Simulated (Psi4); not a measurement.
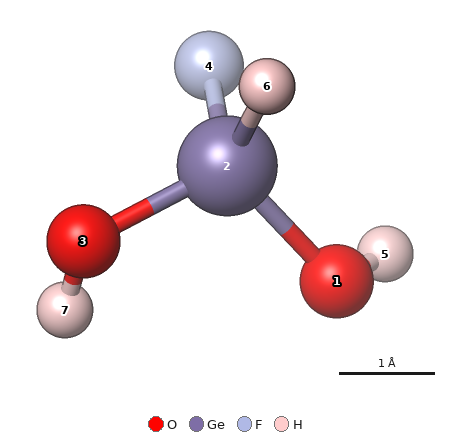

The input geometry (ball-and-stick view, seen at a tilt; atoms are numbered from 1 in the order of the input). Sticks mark near contacts.

## Run report: GeH$_{3}$O$_{2}$F, single-point calculation

- system: GeH$_{3}$O$_{2}$F, multiplicity 3
- method: BHLYP/def2-SVP, UKS (Psi4 1.11)

The geometry is that of the parent species in another charge or spin state. The geometry comes from this level: PBE0-D4/def2-TZVP.

Input file (fgeh3o2.py)
```python
import psi4

psi4.set_memory('2200 MB')
psi4.set_num_threads(1)
psi4.set_output_file('psi4.out', False)

molecule = psi4.geometry("""
0 3
O
Ge 1 1.758076
O 2 1.747675 1 108.44394
F 2 1.735697 3 110.10918 1 113.97581
H 1 0.960852 2 112.39665 4 19.34784
H 2 1.521643 4 108.50567 5 117.09271
H 3 0.961242 2 112.75706 6 -164.09512
symmetry c1
""")

options = {'basis': 'def2-SVP', 'reference': 'uks', 'puream': True, 'e_convergence': 1e-09, 'd_convergence': 1e-08, 'scf_type': 'pk', 'dft_radial_points': 99, 'dft_spherical_points': 590, 'maxiter': 100}
psi4.set_options(options)

energy_value = psi4.energy('BHHLYP')
print('E =', round(energy_value, 9))
for k, v in sorted(psi4.core.scalar_variables().items()):
    print(f'{k:45s} {v:18.10f}')
```

Run on 1 thread of Intel Xeon (Sapphire Rapids), 32 GiB of memory available, shared host.

Launch command:
```bash
python fgeh3o2.py
```

The program's output
```
Psi4 1.11 release

   => Loading Basis Set <=

    Name: DEF2-SVP
    Role: ORBITAL
    Keyword: BASIS

         ---------------------------------------------------------
                                   SCF
                              UKS Reference
                        1 Threads,   2098 MiB Core
         ---------------------------------------------------------

  ==> Geometry <==

    Molecular point group: c1
    Full point group: C1

    Geometry (in Angstrom), charge = 0, multiplicity = 3:

       Center              X                  Y                   Z               Mass
    ------------   -----------------  -----------------  -----------------  -----------------
         O            0.221104044815     0.098738127070    -1.661184746133    15.994914619570
         GE           0.221104044815     0.098738127070     0.096891253867    73.921177761000
         O            0.221104044815    -1.559165208383     0.649814789195    15.994914619570
         F           -1.268152018734     0.874373731051     0.536379436674    18.998403162730
         H           -0.386358988155     0.746963246666    -2.027285038134     1.007825032230
         H            1.368376444793     0.842189436246     0.765055612825     1.007825032230
         H           -0.311751027696    -2.136010330828     0.095467101391     1.007825032230

  Running in c1 symmetry.

  Rotational constants: A =      0.19881  B =      0.18274  C =      0.11822 [cm^-1]
  Rotational constants: A =   5960.29162  B =   5478.38606  C =   3544.02208 [MHz]
  Nuclear repulsion =  327.327972022142660

  Charge       = 0
  Multiplicity = 3
  Electrons    = 60
  Nalpha       = 31
  Nbeta        = 29

  ==> Algorithm <==

  SCF Algorithm Type is PK.
  DIIS enabled.
  MOM disabled.
  Fractional occupation disabled.
  Guess Type is SAD.
  Energy threshold   = 1.00e-09
  Density threshold  = 1.00e-08
  Integral threshold = 1.00e-12

  ==> Primary Basis <==

  Basis Set: DEF2-SVP
    Blend: DEF2-SVP
    Number of shells: 39
    Number of basis functions: 89
    Number of Cartesian functions: 95
    Spherical Harmonics?: true
    Max angular momentum: 2

  ==> DFT Potential <==

   => LibXC <=

    Version 7.1.2

   => Composite Functional: BHANDHLYP <=

    BHandHLYP Hyb-GGA Exchange-Correlation Functional

    Defined through Gaussian implementation.

    Deriv               =              1
    GGA                 =           TRUE
    Meta                =          FALSE

    Exchange Hybrid     =           TRUE
    MP2 Hybrid          =          FALSE

   => Exchange Functionals <=

    0.5000         Becke 88

   => Exact (HF) Exchange <=

    0.5000               HF

   => Correlation Functionals <=

    1.0000   Lee, Yang & Parr

   => LibXC Density Thresholds  <==

    XC_HYB_GGA_XC_BHANDHLYP:  1.00E-15

   => Molecular Quadrature <=

    Radial Scheme          =       TREUTLER
    Pruning Scheme         =           NONE
    Nuclear Scheme         =       TREUTLER

    Blocking Scheme        =         OCTREE
    BS radius alpha        =              1
    Pruning alpha          =              1
    Radial Points          =             99
    Spherical Points       =            590
    Total Points           =         390020
    Total Blocks           =           2808
    Max Points             =            256
    Max Functions          =             87
    Weights Tolerance      =       1.00E-15

  ==> Integral Setup <==

  Using in-core PK algorithm.
   Calculation information:
      Number of atoms:                   7
      Number of AO shells:              39
      Number of primitives:             81
      Number of atomic orbitals:        95
      Number of basis functions:        89

      Integral cutoff                 1.00e-12
      Number of threads:                 1

  Performing in-core PK
  Using 16044030 doubles for integral storage.
  We computed 279752 shell quartets total.
  Whereas there are 304590 unique shell quartets.

  ==> DiskJK: Disk-Based J/K Matrices <==

    J tasked:                  Yes
    K tasked:                  Yes
    wK tasked:                  No
    Memory [MiB]:              848
    Schwarz Cutoff:          1E-12

  Cached 100.0% of DFT collocation blocks in 0.708 [GiB].

  Minimum eigenvalue in the overlap matrix is 2.5899931447E-02.
  Reciprocal condition number of the overlap matrix is 6.3503661535E-03.
    Using symmetric orthogonalization.

  ==> Pre-Iterations <==

  SCF Guess: Superposition of Atomic Densities via on-the-fly atomic UHF (no occupation information).

   -------------------------
    Irrep   Nso     Nmo
   -------------------------
     A         89      89
   -------------------------
    Total      89      89
   -------------------------

  ==> Iterations <==

                        Total Energy        Delta E     RMS |[F,P]|

   @UKS iter SAD: -2324.57552344248461   -2.32458e+03   0.00000e+00
   @UKS iter   1: -2327.08635665197653   -2.51083e+00   2.58008e-02 ADIIS/DIIS
   @UKS iter   2: -2326.61459197550721    4.71765e-01   3.40895e-02 ADIIS/DIIS
   @UKS iter   3: -2328.23589711886552   -1.62131e+00   4.13395e-03 ADIIS/DIIS
   @UKS iter   4: -2328.22679228549123    9.10483e-03   4.38255e-03 ADIIS/DIIS
   @UKS iter   5: -2328.29868744937858   -7.18952e-02   6.26574e-04 ADIIS/DIIS
   @UKS iter   6: -2328.30212868924582   -3.44124e-03   4.74624e-04 ADIIS/DIIS
   @UKS iter   7: -2328.30523689881784   -3.10821e-03   3.40192e-04 ADIIS/DIIS
   @UKS iter   8: -2328.30854453654865   -3.30764e-03   1.89451e-04 ADIIS/DIIS
   @UKS iter   9: -2328.31009342685729   -1.54889e-03   9.74389e-05 DIIS
   @UKS iter  10: -2328.31028679020392   -1.93363e-04   6.20722e-05 DIIS
   @UKS iter  11: -2328.31038534960271   -9.85594e-05   2.13229e-05 DIIS
   @UKS iter  12: -2328.31039546810098   -1.01185e-05   7.67586e-06 DIIS
   @UKS iter  13: -2328.31039683736753   -1.36927e-06   6.52527e-06 DIIS
   @UKS iter  14: -2328.31039802846362   -1.19110e-06   4.01922e-06 DIIS
   @UKS iter  15: -2328.31039872812789   -6.99664e-07   3.04040e-06 DIIS
   @UKS iter  16: -2328.31039945090333   -7.22775e-07   2.30675e-06 DIIS
   @UKS iter  17: -2328.31039985808275   -4.07179e-07   1.04641e-06 DIIS
   @UKS iter  18: -2328.31039990879344   -5.07107e-08   3.48795e-07 DIIS
   @UKS iter  19: -2328.31039991072157   -1.92813e-09   1.47173e-07 DIIS
   @UKS iter  20: -2328.31039991116313   -4.41560e-10   6.44427e-08 DIIS
   @UKS iter  21: -2328.31039991126636   -1.03228e-10   3.42211e-08 DIIS
   @UKS iter  22: -2328.31039991129137   -2.50111e-11   1.83789e-08 DIIS
   @UKS iter  23: -2328.31039991129865   -7.27596e-12   1.04571e-08 DIIS
   @UKS iter  24: -2328.31039991130365   -5.00222e-12   3.89582e-09 DIIS
  Energy and wave function converged.

  ==> Post-Iterations <==

   Electrons on quadrature grid:
      Nalpha   =   30.9999999649 ; deviation = -3.508e-08
      Nbeta    =   28.9999999115 ; deviation = -8.853e-08
      Ntotal   =   59.9999998764 ; deviation = -1.236e-07

   @Spin Contamination Metric:   7.704687973E-03
   @S^2 Expected:                2.000000000E+00
   @S^2 Observed:                2.007704688E+00
   @S   Expected:                1.000000000E+00
   @S   Observed:                1.000000000E+00

    Orbital Energies [Eh]
    ---------------------

    Alpha Occupied:

       1A   -401.250092     2A    -50.725103     3A    -45.095279
       4A    -45.093930     5A    -45.093573     6A    -25.268050
       7A    -19.873391     8A    -19.703361     9A     -6.656456
      10A     -4.758903    11A     -4.754557    12A     -4.752986
      13A     -1.463856    14A     -1.455864    15A     -1.448924
      16A     -1.445030    17A     -1.444081    18A     -1.303941
      19A     -1.266592    20A     -1.129306    21A     -0.747957
      22A     -0.657222    23A     -0.649681    24A     -0.610131
      25A     -0.548065    26A     -0.508739    27A     -0.491267
      28A     -0.471649    29A     -0.449167    30A     -0.418157
      31A     -0.113883

    Alpha Virtual:

      32A      0.057697    33A      0.075082    34A      0.081463
      35A      0.134354    36A      0.161030    37A      0.215876
      38A      0.361868    39A      0.383937    40A      0.401237
      41A      0.464502    42A      0.486557    43A      0.507543
      44A      0.618211    45A      0.685606    46A      0.754780
      47A      0.774156    48A      0.862308    49A      0.945783
      50A      0.978688    51A      1.076841    52A      1.107323
      53A      1.142811    54A      1.174166    55A      1.241973
      56A      1.331074    57A      1.367808    58A      1.407687
      59A      1.451786    60A      1.470645    61A      1.540919
      62A      1.610134    63A      1.652663    64A      1.693713
      65A      1.794509    66A      1.874911    67A      1.961932
      68A      2.220819    69A      2.296772    70A      2.368491
      71A      2.452378    72A      2.522984    73A      2.598877
      74A      2.630526    75A      2.662545    76A      2.827715
      77A      2.873573    78A      2.908757    79A      3.028386
      80A      3.076592    81A      3.092244    82A      3.258902
      83A      3.260668    84A      3.266697    85A      3.327389
      86A      3.345557    87A      3.640659    88A      3.702431
      89A      3.825699

    Beta Occupied:

       1A   -401.249347     2A    -50.724056     3A    -45.094227
       4A    -45.093543     5A    -45.093161     6A    -25.265363
       7A    -19.834069     8A    -19.699575     9A     -6.654177
      10A     -4.757097    11A     -4.753451    12A     -4.751758
      13A     -1.459578    14A     -1.453867    15A     -1.445858
      16A     -1.443899    17A     -1.442683    18A     -1.267158
      19A     -1.187289    20A     -1.118012    21A     -0.719604
      22A     -0.634247    23A     -0.586784    24A     -0.532041
      25A     -0.506397    26A     -0.480516    27A     -0.450459
      28A     -0.436153    29A     -0.413774

    Beta Virtual:

      30A     -0.212907    31A      0.039427    32A      0.077809
      33A      0.086749    34A      0.125211    35A      0.141459
      36A      0.185799    37A      0.222567    38A      0.372281
      39A      0.389130    40A      0.409475    41A      0.471658
      42A      0.498929    43A      0.519883    44A      0.644821
      45A      0.691104    46A      0.770550    47A      0.789645
      48A      0.885756    49A      1.000354    50A      1.042193
      51A      1.091380    52A      1.117532    53A      1.155579
      54A      1.180315    55A      1.264412    56A      1.337483
      57A      1.374030    58A      1.423272    59A      1.461475
      60A      1.491826    61A      1.542970    62A      1.626044
      63A      1.663928    64A      1.713593    65A      1.805245
      66A      1.880927    67A      1.978223    68A      2.251303
      69A      2.299686    70A      2.391804    71A      2.457380
      72A      2.531271    73A      2.613366    74A      2.656330
      75A      2.718523    76A      2.843502    77A      2.918299
      78A      2.987537    79A      3.039995    80A      3.082736
      81A      3.118152    82A      3.260798    83A      3.263587
      84A      3.276704    85A      3.331238    86A      3.354084
      87A      3.647190    88A      3.733108    89A      3.828931

    Final Occupation by Irrep:
              A
    DOCC [    29 ]
    SOCC [     2 ]
    NA   [    31 ]
    NB   [    29 ]

  @UKS Final Energy: -2328.31039991130365

   => Energetics <=

    Nuclear Repulsion Energy =            327.3279720221426601
    One-Electron Energy =               -3893.8501430553460523
    Two-Electron Energy =                1293.4679980731732485
    DFT Exchange-Correlation Energy =     -55.2562269512730424
    Empirical Dispersion Energy =           0.0000000000000000
    VV10 Nonlocal Energy =                  0.0000000000000000
    Total Energy =                      -2328.3103999113031932

  UHF NO Occupations:
  HONO-2 :   29  A 1.9980121
  HONO-1 :   30  A 1.0000000
  HONO-0 :   31  A 1.0000000
  LUNO+0 :   32  A 0.0019879
  LUNO+1 :   33  A 0.0010725
  LUNO+2 :   34  A 0.0004150
  LUNO+3 :   35  A 0.0002201

Computation Completed

Properties will be evaluated at   0.000000,   0.000000,   0.000000 [a0]

Properties computed using the SCF density matrix

 Multipole Moments:

 ------------------------------------------------------------------------------------
     Multipole            Electronic (a.u.)      Nuclear  (a.u.)        Total (a.u.)
 ------------------------------------------------------------------------------------

 L = 1.  Multiply by 2.5417464519 to convert [e a0] to [Debye]
 Dipole X            :          0.6089277           -0.2458677            0.3630600
 Dipole Y            :          1.9205973           -2.2701103           -0.3495131
 Dipole Z            :          1.7753912           -2.5129331           -0.7375419
 Magnitude           :                                                    0.8932749

 ------------------------------------------------------------------------------------

	total time  =         29 seconds =       0.48 minutes
```

Standard output
```
E = -2328.310399911
CURRENT ENERGY                                  -2328.3103999113
CURRENT REFERENCE ENERGY                        -2328.3103999113
DD SOLVATION ENERGY                                 0.0000000000
DFT FUNCTIONAL TOTAL ENERGY                     -2328.3103999113
DFT TOTAL ENERGY                                -2328.3103999113
DFT VV10 ENERGY                                     0.0000000000
DFT XC ENERGY                                     -55.2562269513
GRID ELECTRONS ALPHA                               30.9999999649
GRID ELECTRONS BETA                                28.9999999115
GRID ELECTRONS TOTAL                               59.9999998764
NUCLEAR REPULSION ENERGY                          327.3279720221
ONE-ELECTRON ENERGY                             -3893.8501430553
PCM POLARIZATION ENERGY                             0.0000000000
PE ENERGY                                           0.0000000000
SCF ITERATION ENERGY                            -2328.3103999113
SCF ITERATIONS                                     24.0000000000
SCF TOTAL ENERGY                                -2328.3103999113
TWO-ELECTRON ENERGY                              1293.4679980732
XC GRID RADIAL POINTS                              99.0000000000
XC GRID SPHERICAL POINTS                          590.0000000000
XC GRID TOTAL POINTS                           390020.0000000000
```

Results in brief

| quantity | value |
| --- | --- |
| outcome | converged |
| total energy | −2328.310400 hartree |
| basis functions | 89 |
| ⟨S²⟩ | 2.008 |
| dipole moment | 2.27 D |
| wall time | 31 s |
| peak memory | 1.1 GiB |
